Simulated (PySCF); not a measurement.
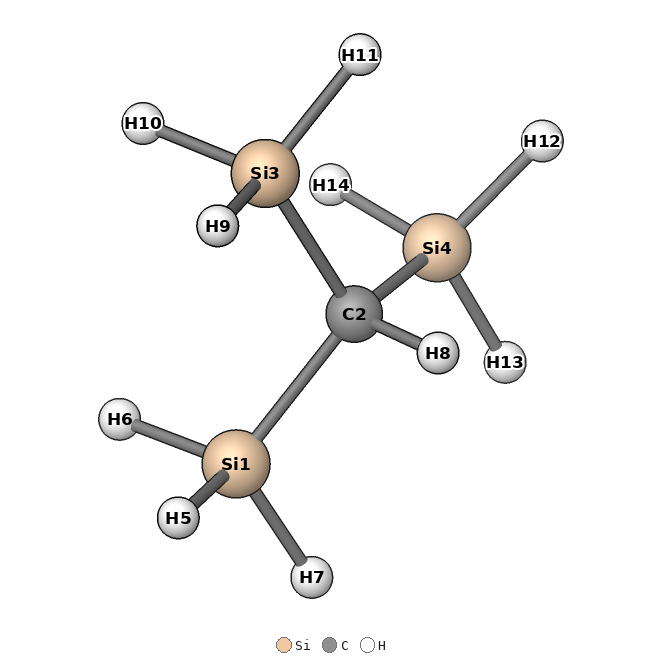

The atoms are numbered. Computed geometry: PBE0-D3(BJ)/def2-SVP optimisation. No frequency run is at hand to confirm it as a minimum.

Give these bond angles: Si1–C2–Si3, Si1–C2–Si4, C2–Si1–H5, C2–Si1–H6, C2–Si3–H9, C2–Si3–H11, C2–Si4–H12, C2–Si4–H13, C2–Si4–H14, Si3–C2–Si4, Si3–C2–H8, Si4–C2–H8.

| angle | degrees |
| --- | --- |
| Si1–C2–Si3 | 111.8 |
| Si1–C2–Si4 | 112.2 |
| C2–Si1–H5 | 110.5 |
| C2–Si1–H6 | 109.9 |
| C2–Si3–H9 | 110.4 |
| C2–Si3–H11 | 110.7 |
| C2–Si4–H12 | 110.4 |
| C2–Si4–H13 | 110.6 |
| C2–Si4–H14 | 109.8 |
| Si3–C2–Si4 | 112.1 |
| Si3–C2–H8 | 106.8 |
| Si4–C2–H8 | 106.8 |

Cost: the PBE0-D3(BJ)/def2-SVP geometry optimisation behind this (14 atoms in its input) needed 27 s of wall time on one thread of Arm Neoverse V2, with a peak memory of 0.51 GiB. The host was shared with other jobs.
